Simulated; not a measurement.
**Run report: TaN4H9ClF, geometry relaxation (part 1 of 2)**

TaN4H9ClF, computed with RKS PBE/def2-SVP.

It belongs to a series of runs on one base structure; here: end point B relaxed. Figures and captions count atoms from 1; the log counts them from 0 in places.

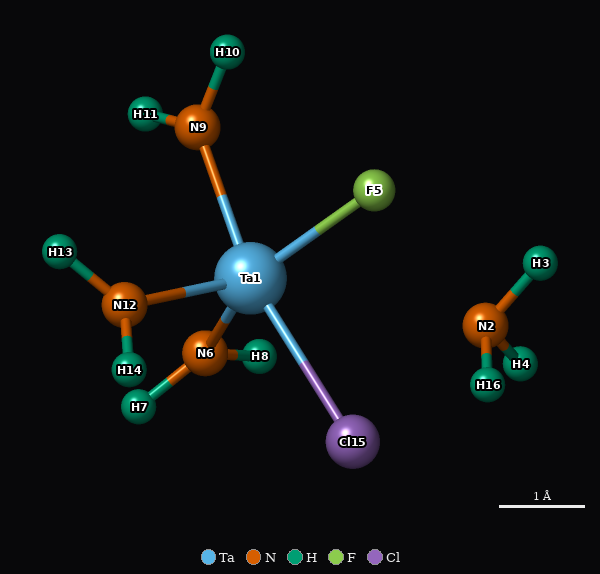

Figure 1. The starting structure (ball-and-stick view, seen at a tilt; atoms are numbered from 1 in the order of the input). Sticks mark near contacts.

**Summary**

| quantity | value |
| --- | --- |
| outcome | converged |
| total energy | −22880.5976 eV |
| mean-field energy | −22880.5976 eV |
| largest force (length of the vector) at the end | 0.015 eV/Å |
| hardware | 4 threads of Arm Neoverse V1, 24 GiB of memory available, shared host |
| wall time | 43 s (CPU time 2.7 min) |
| peak memory | 0.26 GiB |

**Input**
```yaml
crystal:
  periodic: [false, false, false]
  atoms:
    - { symbol: Ta, position_ang: [-0.303583, -0.486563, 0.036657] }
    - { symbol: "N", position_ang: [2.955103, 0.269555, -0.034361] }
    - { symbol: H, position_ang: [3.142275, 0.735106, 0.863187] }
    - { symbol: H, position_ang: [3.784309, 0.418892, -0.623071] }
    - { symbol: F, position_ang: [0.326592, 0.037967, 1.78171] }
    - { symbol: "N", position_ang: [0.196468, -0.234761, -1.865107] }
    - { symbol: H, position_ang: [-0.202107, -0.707292, -2.682224] }
    - { symbol: H, position_ang: [1.068119, 0.248076, -2.116514] }
    - { symbol: "N", position_ang: [-1.220672, 1.294955, 0.127453] }
    - { symbol: H, position_ang: [-1.367609, 1.821386, 0.996516] }
    - { symbol: H, position_ang: [-1.497913, 1.859016, -0.682483] }
    - { symbol: "N", position_ang: [-1.950811, -1.568393, -0.009789] }
    - { symbol: H, position_ang: [-2.916087, -1.236057, 0.052939] }
    - { symbol: H, position_ang: [-1.898016, -2.585076, 0.126707] }
    - { symbol: Cl, position_ang: [1.059756, -2.515625, 0.372148] }
    - { symbol: H, position_ang: [2.922976, -0.751585, 0.185733] }
basis:
  gaussian: { orbitals: def2-SVP }
hamiltonian:
  xc: pbe
relax:
  f_tol: 0.03
  max_steps: 50
output:
  orbitals: {}
```

Run as:
```bash
dft run input.yaml --threads 4 --pin off --max-ram 5120MiB --backend cpu --events-out ev --progress --plain --runs-dir out
```

**Log**
```
The last accepted step is kept in [file] (removed where the run ends without a failure and the disk answers)
Engine: dft, aarch64-unknown-linux-gnu
Functional definition: PBE
  parameter kappa = 0.804
  parameter beta = 0.06672455060314922
  exchange = pbe_x(kappa = kappa, mu = beta*pi^2/3)
  correlation = pbe_c(beta = beta)
1857 factors; their error is unknown
mean field evaluation 1: about -22849.0140 eV, gradient 1.2e2 eV
mean field evaluation 2: about -22625.4055 eV, gradient 3.1e2 eV
mean field evaluation 4: about -22877.9368 eV, gradient 3.1e1 eV
mean field evaluation 8: about -22880.1642 eV, gradient 4.5e-1 eV
mean field evaluation 16: about -22880.0675 eV, gradient 4.0e-3 eV
mean field -22880.06751410 eV, -840.8269724763 hartree, gradient 3.0e-5 eV, S^2 0.000000; 0 other end points of the search recorded, 0 dependent functions left out
the calculation of the forces begins
reference -22880.06758771 eV, -840.8269751817 hartree; 38, 38 occupied and 127, 127 virtual orbitals, 1857 factors
relax step   1: F+E_penalty+E_count = -22880.06751410 eV  Δ(F+E_penalty+E_count) = +0.000e0 eV  max|allowed force component| = 5.428e-1 eV/Å  Δτ_max = 0.0000 Å  (35 SCF iters, accepted)
these checks for a lower state are left out or cut short: starts, cluster_reference, orbital_swaps, neighbouring_geometries, increment
1857 factors; their error is unknown
mean field -22880.17708673 eV, -840.8309991964 hartree, gradient 1.8e-5 eV, S^2 0.000000; 0 other end points of the search recorded, 0 dependent functions left out
[... from here on the field's lines of each further geometry are left out, up to the last ...]
relax step   2: F+E_penalty+E_count = -22880.17708673 eV  Δ(F+E_penalty+E_count) = -1.096e-1 eV  max|allowed force component| = 3.674e-1 eV/Å  Δτ_max = 0.1950 Å  (31 SCF iters, accepted)
relax step   3: F+E_penalty+E_count = -22880.28662605 eV  Δ(F+E_penalty+E_count) = -1.095e-1 eV  max|allowed force component| = 5.302e-1 eV/Å  Δτ_max = 0.1916 Å  (35 SCF iters, accepted)
relax step   4: F+E_penalty+E_count = -22880.41456283 eV  Δ(F+E_penalty+E_count) = -1.279e-1 eV  max|allowed force component| = 8.172e-1 eV/Å  Δτ_max = 0.1951 Å  (38 SCF iters, accepted)
relax step   5: F+E_penalty+E_count = -22880.49740057 eV  Δ(F+E_penalty+E_count) = -8.284e-2 eV  max|allowed force component| = 1.110e0 eV/Å  Δτ_max = 0.1915 Å  (38 SCF iters, accepted)
relax step   6: F+E_penalty+E_count = -22880.55503665 eV  Δ(F+E_penalty+E_count) = -5.764e-2 eV  max|allowed force component| = 8.111e-1 eV/Å  Δτ_max = 0.1846 Å  (39 SCF iters, accepted)
relax step   7: F+E_penalty+E_count = -22880.57205450 eV  Δ(F+E_penalty+E_count) = -1.702e-2 eV  max|allowed force component| = 4.217e-1 eV/Å  Δτ_max = 0.1174 Å  (39 SCF iters, accepted)
relax step   8: F+E_penalty+E_count = -22880.59039224 eV  Δ(F+E_penalty+E_count) = -1.834e-2 eV  max|allowed force component| = 2.237e-1 eV/Å  Δτ_max = 0.1162 Å  (33 SCF iters, accepted)
relax step   9: F+E_penalty+E_count = -22880.59507076 eV  Δ(F+E_penalty+E_count) = -4.679e-3 eV  max|allowed force component| = 9.716e-2 eV/Å  Δτ_max = 0.0382 Å  (33 SCF iters, accepted)
relax step  10: F+E_penalty+E_count = -22880.59663257 eV  Δ(F+E_penalty+E_count) = -1.562e-3 eV  max|allowed force component| = 5.595e-2 eV/Å  Δτ_max = 0.0310 Å  (33 SCF iters, accepted)
relax step  11: F+E_penalty+E_count = -22880.59658535 eV  Δ(F+E_penalty+E_count) = +4.722e-5 eV  max|allowed force component| = 9.172e-2 eV/Å  Δτ_max = 0.0341 Å  (32 SCF iters, rejected (line search))
relax step  12: F+E_penalty+E_count = -22880.59721742 eV  Δ(F+E_penalty+E_count) = -5.848e-4 eV  max|allowed force component| = 3.059e-2 eV/Å  Δτ_max = 0.0171 Å  (32 SCF iters, accepted)
the calculation of the forces begins
reference -22880.59757559 eV, -840.8464518770 hartree; 38, 38 occupied and 127, 127 virtual orbitals, 1857 factors
relax step  13: F+E_penalty+E_count = -22880.59750208 eV  Δ(F+E_penalty+E_count) = -2.847e-4 eV  max|allowed force component| = 1.381e-2 eV/Å  Δτ_max = 0.0251 Å  (33 SCF iters, accepted)
1857 factors; their error is unknown
mean field evaluation 128: about -22880.5975 eV, gradient 8.7e-2 eV
```

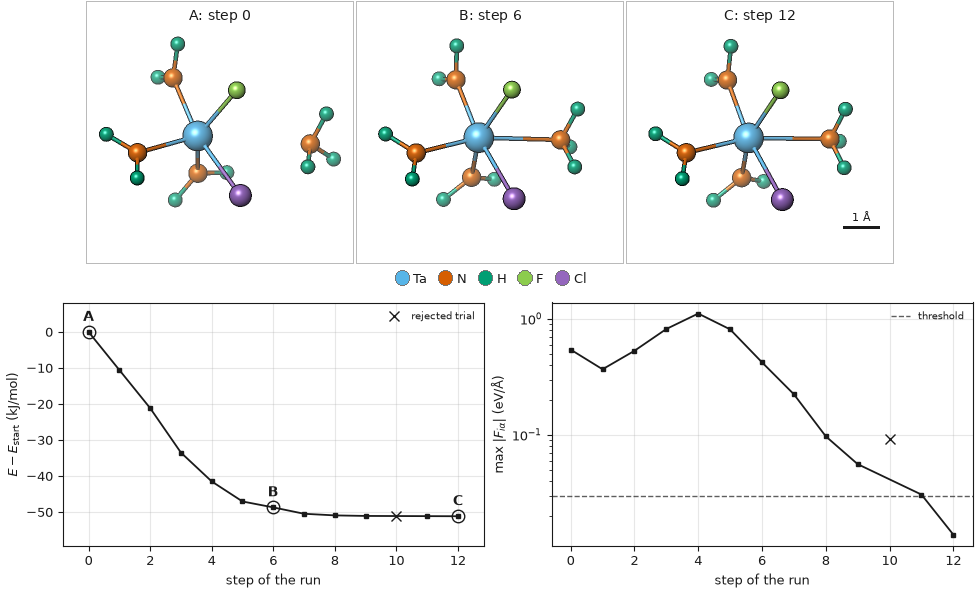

Figure 2. Frames of the relaxation (ball-and-stick view, seen at a tilt) above the curves, on which the letters mark them (the first geometry is step 0 here and step 1 in the log).

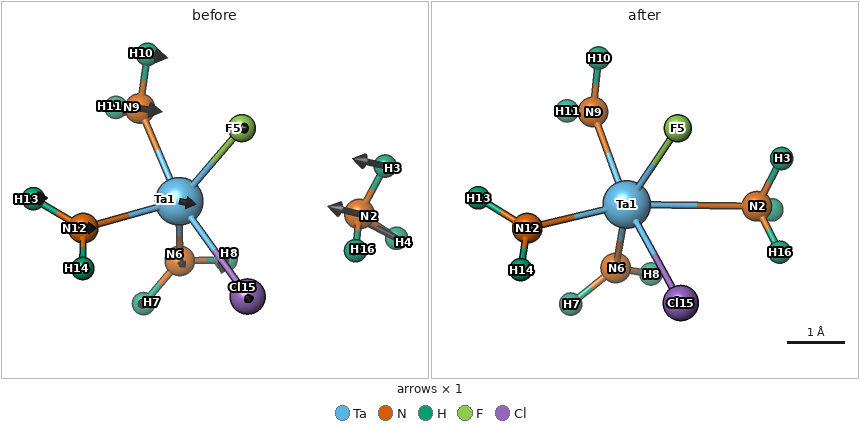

Figure 3. Before (left) and after (right) the relaxation, at one scale (ball-and-stick view, seen at a tilt). The black arrows give the displacements, at true length. After 12 geometry steps the energy has fallen by 51.1 kJ/mol. The largest force component goes from 0.54 to 0.014 eV/Å. The line search rejected the trial step at point 10 (counted from 0) and went back. H4 moves most after the best rigid fit: 1.09 Å. By element the largest moves are H 1.09 Å, N 0.64 Å, Ta 0.32 Å, F 0.19 Å, Cl 0.18 Å. Distances before and after: Ta1–N2 3.346 → 2.416 Å, Ta1–N6 1.982 → 2.014 Å, Ta1–F5 1.928 → 1.952 Å, Ta1–N12 1.971 → 1.989 Å. New bonds form: Ta1–N2 (3.35 → 2.42 Å). Among the angles that change: F5–Ta1–N6 138.7° → 152.6°, Ta1–N6–H8 120.6° → 130.4°, F5–Ta1–N12 116.3° → 108.7°. (Atoms are counted from 1 in the order of the input.)

```
mean field -22880.59750208 eV, -840.8464491754 hartree, gradient 2.2e-5 eV, S^2 0.000000; 1 other end points of the search recorded, 0 dependent functions left out
the calculation of the forces begins
reference -22880.59757559 eV, -840.8464518770 hartree; 38, 38 occupied and 127, 127 virtual orbitals, 1857 factors
Total energy: -22880.59757559 eV, -840.8464518770 hartree
Atom 0 at     0.009974    -0.490320     0.068630 Å, force     0.001670     0.013814     0.005707 eV/Å
Atom 1 at     2.332842     0.174239     0.092998 Å, force    -0.000330    -0.006582    -0.010576 eV/Å
Atom 2 at     2.492868     0.613615     1.010406 Å, force     0.003894    -0.003831    -0.003019 eV/Å
Atom 3 at     2.744956     0.777712    -0.629931 Å, force    -0.001297     0.003657     0.006173 eV/Å
Atom 4 at     0.396839    -0.054453     1.931116 Å, force    -0.000842    -0.002216    -0.005044 eV/Å
Atom 5 at     0.332771    -0.321762    -1.911807 Å, force     0.001851    -0.002502    -0.002028 eV/Å
Atom 6 at    -0.261187    -0.819370    -2.584095 Å, force    -0.001079     0.000071     0.001135 eV/Å
Atom 7 at     1.073558     0.165276    -2.424634 Å, force    -0.000565    -0.003060     0.000356 eV/Å
Atom 8 at    -0.807060     1.345561     0.114108 Å, force     0.003620    -0.009965     0.001462 eV/Å
Atom 9 at    -0.994782     1.854679     0.986405 Å, force    -0.004179     0.005107     0.004827 eV/Å
Atom 10 at    -1.116770     1.895297    -0.693421 Å, force     0.001674     0.002178    -0.002294 eV/Å
Atom 11 at    -1.697576    -1.506837    -0.007334 Å, force    -0.004212    -0.004143    -0.003706 eV/Å
Atom 12 at    -2.640963    -1.107645    -0.001757 Å, force    -0.000124    -0.000446     0.001687 eV/Å
Atom 13 at    -1.734807    -2.529162     0.067723 Å, force    -0.001088     0.002348    -0.001514 eV/Å
Atom 14 at     1.128815    -2.672613     0.415033 Å, force     0.003102    -0.001617     0.001553 eV/Å
Atom 15 at     2.839322    -0.724617     0.096064 Å, force    -0.002095     0.007186     0.005281 eV/Å
Dipole moment:     0.127755     0.869813    -0.668828 e Å
```

**Trajectory as extended XYZ (Å, eV, eV/Å), 13 frames, from step=1 to step=13**
```
16
Properties=species:S:1:pos:R:3:forces:R:3 step=1 energy=-22880.06751
Ta   -0.3036   -0.4866    0.0367    0.3873   0.0259   0.0559
N     2.9551    0.2696   -0.0344   -0.4259  -0.5428   0.0940
H     3.1423    0.7351    0.8632   -0.0007   0.0092   0.0054
H     3.7843    0.4189   -0.6231    0.0033   0.0029  -0.0065
F     0.3266    0.0380    1.7817    0.0466  -0.0414  -0.0011
N     0.1965   -0.2348   -1.8651    0.0692   0.0442  -0.0163
H    -0.2021   -0.7073   -2.6822   -0.0260  -0.0363   0.0125
H     1.0681    0.2481   -2.1165   -0.0122   0.0116   0.0268
N    -1.2207    1.2950    0.1275    0.0353  -0.0326  -0.0933
H    -1.3676    1.8214    0.9965   -0.0220   0.0120   0.0086
H    -1.4979    1.8590   -0.6825   -0.0284   0.0166   0.0234
N    -1.9508   -1.5684   -0.0098    0.0355  -0.0636  -0.0034
H    -2.9161   -1.2361    0.0529    0.0047   0.0473   0.0156
H    -1.8980   -2.5851    0.1267   -0.0001   0.0166  -0.0198
Cl    1.0598   -2.5156    0.3721   -0.1274   0.0437   0.0014
H     2.9230   -0.7516    0.1857    0.0610   0.4866  -0.1033
16
Properties=species:S:1:pos:R:3:forces:R:3 step=2 energy=-22880.17709
Ta   -0.2240   -0.4735    0.0445    0.3674   0.1437  -0.0362
N     2.8034    0.2216   -0.0289   -0.1414  -0.3543   0.1181
H     3.0093    0.7185    0.8492   -0.0700   0.0163  -0.0001
H     3.5934    0.4319   -0.6605   -0.1826  -0.0247   0.0269
F     0.4052    0.0390    1.7923    0.0172   0.0365   0.0836
N     0.2451   -0.2249   -1.8641    0.0873   0.0025  -0.1539
H    -0.1675   -0.7059   -2.6702   -0.0160   0.0089   0.0261
H     1.1030    0.2718   -2.1333   -0.0580  -0.0339   0.0033
N    -1.1619    1.2999    0.1213   -0.0681   0.0521   0.0116
H    -1.3638    1.8080    0.9927    0.0169  -0.0171  -0.0478
H    -1.4936    1.8419   -0.6855    0.0358  -0.0342   0.0659
N    -1.8860   -1.5415   -0.0035    0.0036  -0.0541   0.0039
H    -2.8466   -1.1942    0.0664    0.0494   0.0299  -0.0017
H    -1.8515   -2.5621    0.1096    0.0075   0.0509  -0.0034
Cl    1.0475   -2.5421    0.3883   -0.0240  -0.1559   0.0109
H     2.8869   -0.7888    0.2113   -0.0250   0.3335  -0.1072
16
Properties=species:S:1:pos:R:3:forces:R:3 step=3 energy=-22880.28663
Ta   -0.1415   -0.4615    0.0482    0.2786   0.2760  -0.1505
N     2.6589    0.1866   -0.0101    0.3251  -0.4226   0.0986
H     2.8991    0.7027    0.8516   -0.1779   0.0035  -0.0415
H     3.4051    0.4507   -0.6907   -0.5053  -0.1690   0.2169
F     0.4842    0.0428    1.7989   -0.0314   0.0763   0.2022
N     0.2881   -0.2207   -1.8735    0.1155  -0.0304  -0.2163
H    -0.1469   -0.7065   -2.6664    0.0087   0.0648   0.0531
H     1.1324    0.2862   -2.1664   -0.1312  -0.0831  -0.0489
N    -1.1070    1.3026    0.1173   -0.1702   0.2044   0.0748
H    -1.3529    1.7953    0.9913    0.0804  -0.1057  -0.1622
H    -1.4856    1.8271   -0.6856    0.1264  -0.1448   0.1657
N    -1.8214   -1.5163    0.0028    0.0131  -0.0466   0.0199
H    -2.7773   -1.1534    0.0753    0.0957   0.0114  -0.0164
H    -1.8058   -2.5399    0.1007    0.0096   0.1060   0.0022
Cl    1.0272   -2.5798    0.3987    0.0675  -0.2703   0.0159
H     2.8421   -0.8164    0.2375   -0.1046   0.5302  -0.2136
```
